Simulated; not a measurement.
```xyz
7
charge -1, multiplicity 1
C    -0.0200    1.3074    0.7288
Si   -1.1299    0.1515    0.0338
C    -0.0593   -1.2599   -0.6163
S     0.4499   -1.5687   -2.1511
H    -0.4082    2.2119    1.1949
H     1.0666    1.2411    0.7131
H     0.1009   -2.0833    0.0969
```

Work out the structure from the coordinates.

It has 7 atoms: 2 carbon, 3 hydrogen, 1 sulfur and 1 silicon (C₂H₃SSi⁻). Its SMILES string is `C=[Si-]C=S`. It has no ring. This geometry has C1 symmetry. Coordination: 2 C trigonal planar; 1 Si bent.

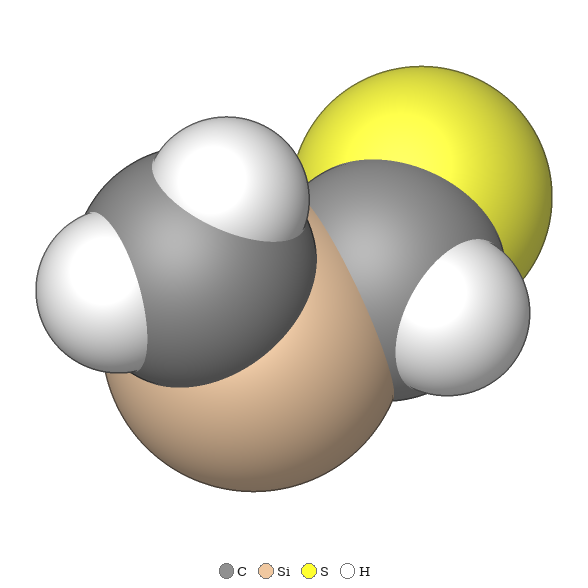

Source: calculation with the program.

The PBE0-D4/def2-TZVPPD run behind this (7 atoms in its input) took 4.4 s of wall time on 2 threads of Arm Neoverse V2. The host was shared, so the time is rough. The program was a development build.
